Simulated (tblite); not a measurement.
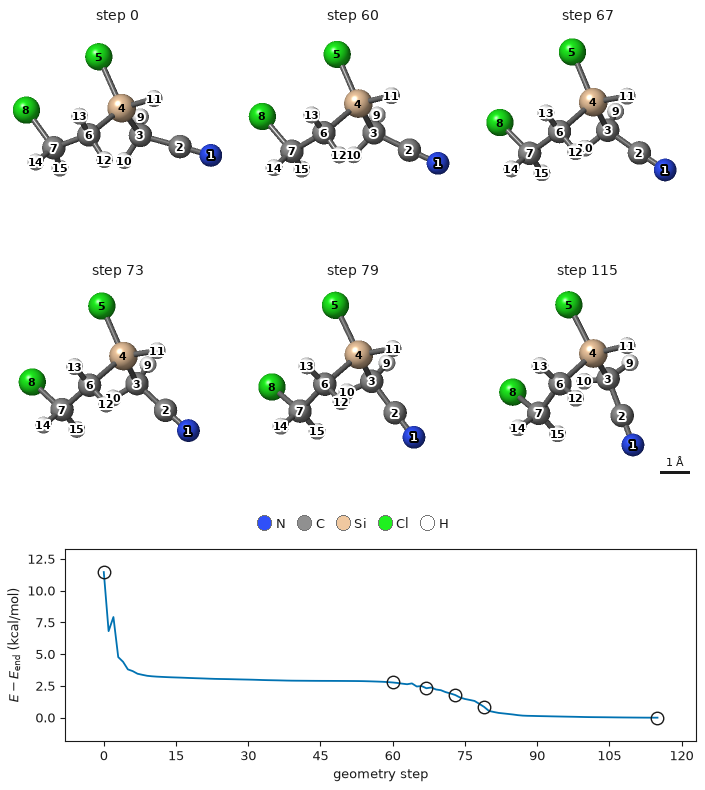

Frames of a relaxation of C$_{4}$H$_{7}$Cl$_{2}$NSi, marked on the history of the run. Style: ball-and-stick. Shown at a tilt.

The calculation used GFN2-xTB geometry optimisation, gas phase (tblite 0.8.0). 

Describe the path.

Answer. The energy falls by 11.5 kcal/mol in 115 geometry steps. The largest move after the best rigid fit is that of N1, 2.10 Å. Largest moves by element: N 2.10 Å, H 1.38 Å, Cl 1.30 Å, C 1.11 Å, Si 0.36 Å. Some distances before and after: Si4–Cl5 2.113 → 2.015 Å, Si4–C6 1.839 → 1.916 Å, C3–Si4 1.852 → 1.922 Å, C2–C3 1.485 → 1.428 Å. Bond angles that change, for instance: H12–C6–H13 112.1° → 106.7°, C6–C7–H14 107.1° → 111.6°, Si4–C3–H10 113.8° → 110.4°. Among other motions, groups turn about C3–Si4 by about 55°, Si4–C6 by about 35°. From step 0 to 60: N1 moves most (0.40 Å), energy −8.70 kcal/mol. From step 60 to 67: N1 moves most (0.38 Å), energy −0.46 kcal/mol. From step 67 to 73: N1 moves most (0.31 Å), energy −0.53 kcal/mol. From step 73 to 79: N1 moves most (0.42 Å), energy −0.94 kcal/mol. From step 79 to 115: N1 moves most (0.62 Å), energy −0.85 kcal/mol.

```
step  E − E(0), kcal/mol
   0                0.00
   1               -4.65
   2               -3.54
   3               -6.70
   4               -7.07
   5               -7.67
   6               -7.80
   7               -8.01
   8               -8.09
   9               -8.17
  10               -8.21
  16               -8.32
  21               -8.39
  27               -8.45
  32               -8.49
  38               -8.55
  43               -8.57
  49               -8.58
  54               -8.60
  60               -8.70
  65               -9.01
  71               -9.46
  76              -10.07
  82              -11.10
  87              -11.31
  93              -11.37
  98              -11.40
 104              -11.44
 109              -11.46
 115              -11.47
```

Cost: the GFN2-xTB geometry optimisation behind this (15 atoms in its input) took 1.8 s (wall time) on one thread of Arm Neoverse N1, with a peak memory of 0.18 GiB. The host was shared, so the time is rough.
